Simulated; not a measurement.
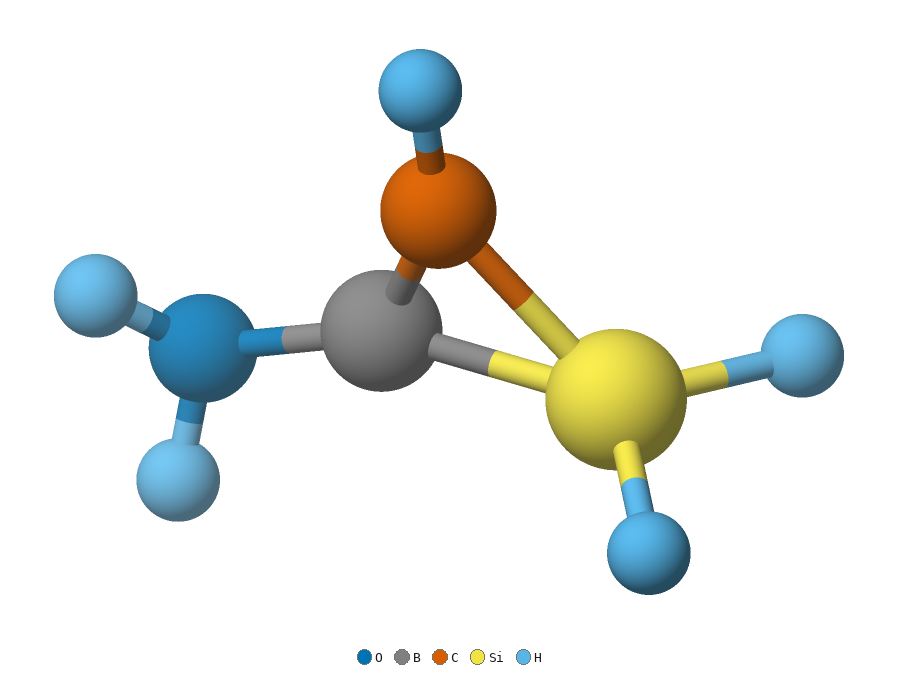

Computed geometry: PBE-D4/def2-SVP optimisation. No frequency run is at hand to confirm it as a minimum. Method: RKS PBE-D4/def2-SVP.

### Give the dipole moment at this level.

6.34 D.

### Estimate the dispersion correction.

−15.1 kJ/mol.

Run time: the run behind this (9 atoms in its input) took 21 s (wall time) on 2 threads of Arm Neoverse V2. The host was shared with other jobs. The program was a development build.
